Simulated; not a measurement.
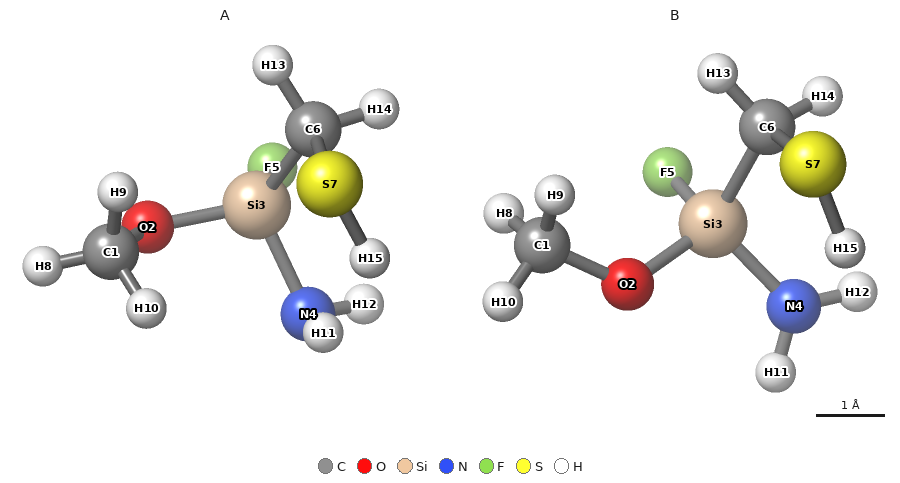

Two geometries of C₂H₈FNOSSi, drawn at one scale. One is the start of a relaxation, the other its converged end. A ball-and-stick model, seen from a free direction.

Method: RKS BLYP/6-31G. Set-up: no spin polarisation; force threshold 0.015 eV/Å; at most 40 steps.

**Which one is relaxed?**

Structure B is the relaxed one. The run was meant to prepare an end point of a later path (torsion) calculation, from a guessed geometry; whether the relaxed structure still is that end point isn't judged here. The atom that moves furthest after the best rigid fit is H10 (1.39 Å). By element the largest moves are H 1.39 Å, O 1.25 Å, F 0.88 Å, S 0.58 Å, N 0.54 Å, Si 0.36 Å. Near-neighbour distances that change, for instance: C6–S7 1.813 → 1.931 Å, Si3–F5 1.624 → 1.723 Å, S7–H15 1.319 → 1.395 Å, O2–Si3 1.651 → 1.725 Å. Bond angles that change, for instance: Si3–N4–H12 104.9° → 123.4°, N4–Si3–F5 100.3° → 114.1°, Si3–N4–H11 107.0° → 120.6°. Among other motions, groups turn about C1–O2 by about 125°, O2–Si3 by about 105°. The energy falls by 42.6 kcal/mol in 25 accepted moves (26 points after the start). Largest force component: 4.5 eV/Å at the start, 0.0087 eV/Å at the end. The line search rejected the trial step at point 13 of the run, counted from 0.

Limits of the set-up: the basis has no polarisation functions, which atoms past neon need.

The BLYP/6-31G relaxation behind this (15 atoms in its input) needed 4.1 min of wall time on one thread of Intel Xeon at 2.7 GHz, with a peak memory of 0.23 GiB. Command: `dft run input.yaml --threads 1 --pin off --max-ram 2048MiB --backend cpu --events-out ev --progress --plain --runs-dir out`. The host was shared, and the program was a development build.
